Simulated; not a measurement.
**C3H6FGaO: density, localisation and related maps**

| atom | x (Å) | y (Å) | z (Å) |
| --- | --- | --- | --- |
| C | -0.8627 | -1.0174 | 0.7433 |
| C | -0.4404 | 0.2196 | 0.0040 |
| F | -1.5910 | 0.8963 | -0.4045 |
| C | 0.5248 | 0.0021 | -1.1788 |
| O | 1.7011 | 0.7437 | -0.8671 |
| Ga | 1.0316 | 1.4284 | 0.6837 |
| H | 0.0115 | -1.5824 | 1.0771 |
| H | -1.4564 | -1.6658 | 0.0889 |
| H | -1.4668 | -0.7692 | 1.6175 |
| H | 0.0598 | 0.3676 | -2.1016 |
| H | 0.7732 | -1.0588 | -1.3097 |
| H | 1.7153 | 2.4357 | 1.6472 |

Geometry: PBE0-D4/def2-TZVP.

Theory: RKS PBE0-D4/def2-TZVPP.

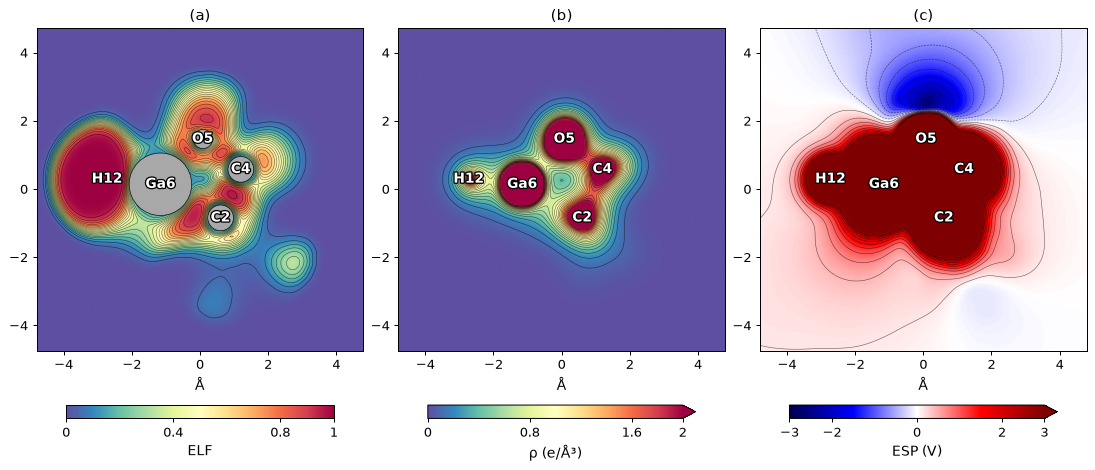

Figure 1. (a) ELF; (b) total electron density; (c) molecular electrostatic potential on the plane of atoms O5, Ga6 and H12. Grey discs cover the atomic cores in the ELF map.

### What do the fields say about this system?

- The section cuts through C, O, Ga and H sites.
- C–O (1.43 Å): the density is about 2 e/Å³ at the midpoint, with its minimum of 1.8 e/Å³ about 0.5 Å from C; the ELF peaks at about 0.85 between the atoms: a shared but strongly polarised pair.
- Ga–O (1.82 Å): the density is about 0.86 e/Å³ at the midpoint; the ELF peaks at about 0.85 in the valence shell of O, 0.6 Å from its nucleus, and is about 0.25 at the midpoint.
- C–Ga (2.02 Å): ρ is about 0.73 e/Å³ halfway; the ELF peaks at about 0.90 in the valence shell of C, 0.7 Å from its nucleus, and is about 0.60 at the midpoint.
- C–C (1.54 Å): ρ is about 1.7 e/Å³ halfway; the ELF peaks at about 0.95 between the atoms; localised, covalent bonding.
- The ELF also peaks beside O5, away from the bonds: lone-pair regions.
- In this plane, outside the dense part of the molecule, the potential is most negative (−2.5 V) near O5.

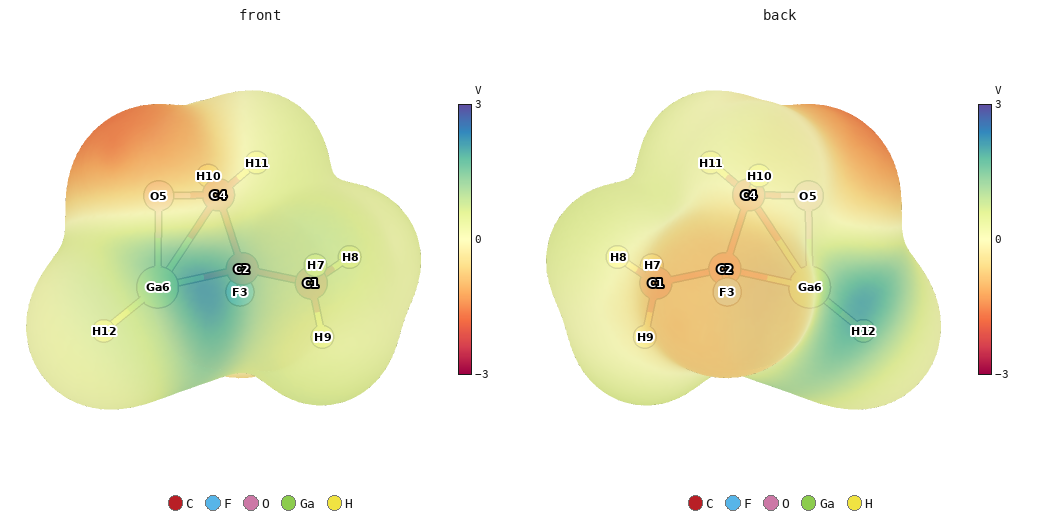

Figure 2. The molecular electrostatic potential painted on the density surface at 0.001 e/bohr³, seen from the front and from behind; red is negative and blue positive.

### Where is the surface potential most negative and most positive?

The most negative region (about −1.6 V, or −37 kcal/mol for a unit charge) lies over O5, the most positive (about +2.0 V, or +46 kcal/mol for a unit charge) over Ga6. O5 is a likely acceptor of a hydrogen bond.

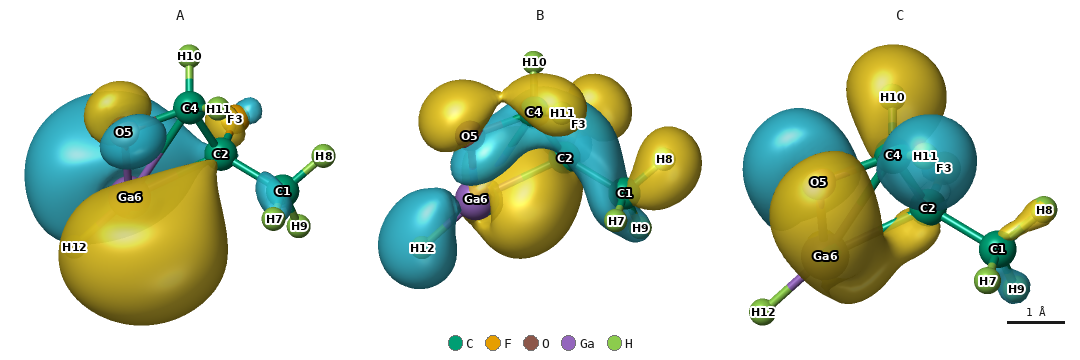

Figure 3. Three frontier orbitals at ±0.08 Å⁻³ᐟ² (yellow and cyan are the two phases), in no order.

### Order the three orbitals by energy and name them.

C is the HOMO−1 (−7.72 eV). Its weight (Hirshfeld) is mainly on O5 (about 60 %), C4 (about 15 %), Ga6 (about 10 %) and H10 (about 10 %). B is the HOMO (−7.23 eV). Its weight (Hirshfeld) is mainly on C2 (about 30 %), Ga6 (about 20 %), F3 (about 15 %), O5 (about 10 %), C1 (about 5 %) and C4 (about 5 %). A is the LUMO (−1.35 eV). It lies mainly on Ga6 (about 75 %), O5 (about 5 %) and H12 (about 5 %).

### What is the HOMO–LUMO gap?

5.88 eV between the orbital energies.

Time and hardware: the PBE0-D4/def2-TZVPP single point behind this (12 atoms in its input) took 8 s of wall time on one NVIDIA H100 GPU, with 2 threads of AMD EPYC 7R13. Launch command: `dft run in.yaml --threads 2 --pin off --events-out ev --progress --plain --max-ram 32768MiB --backend cuda --devices 0, --max-vram 18GiB`. The host and GPU were shared, and the program was a development build.
